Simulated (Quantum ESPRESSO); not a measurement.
# Bands of MoS₂ along high-symmetry lines

A single layer of MoS₂ with a hexagonal cell, 3.1 Å from its lowest to its highest nuclei, a = 3.185 Å in the plane. These bands were calculated in Quantum ESPRESSO with the PBE functional (a plane-wave cutoff of 980 eV). Dots are the computed points. Zero is the top of the valence band.

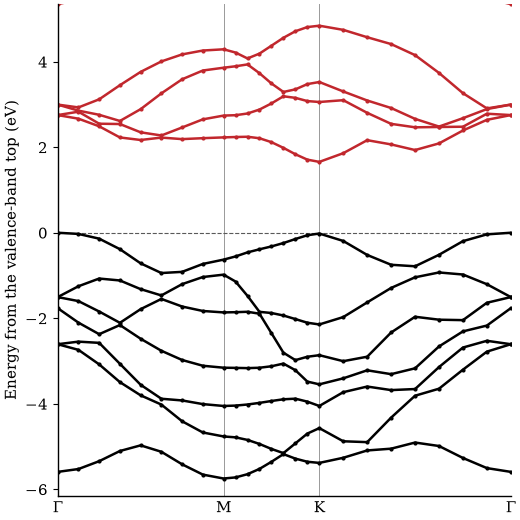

On the lines shown, the highest filled state is at Γ, the lowest empty one at K. The gap between them is 1.66 eV and indirect; the smallest vertical gap is 1.68 eV, at K. The uppermost set of filled bands, seven in number, spans 5.7 eV on these lines. Gaps from PBE tend to fall short of measured ones, often by a third or more. The run leaves out spin–orbit coupling, which splits some of these bands by up to a few tenths of an eV.

```
point  highest filled (eV)  lowest empty (eV)  difference (eV)
    Γ                 0.00               2.75             2.75
    M                −0.63               2.23             2.86
    K                −0.02               1.66             1.68
```

Wall times in the study that this comes from, which may hold more runs than are used here (Quantum ESPRESSO's pw.x, PBE, MoS2, 3 atoms, cutoff 72 Ry), all on 8 MPI ranks of Arm Neoverse V1, shared host:

| run | k-mesh | wall time |
| --- | --- | --- |
| SCF | 12×12×1 | 20 s |
| bands at fixed density | – | 9.7 s |

Each time is that of one step. Some steps read the files of earlier runs, which need not all be listed here.

[This study's Quantum ESPRESSO runs used version 7.5.]
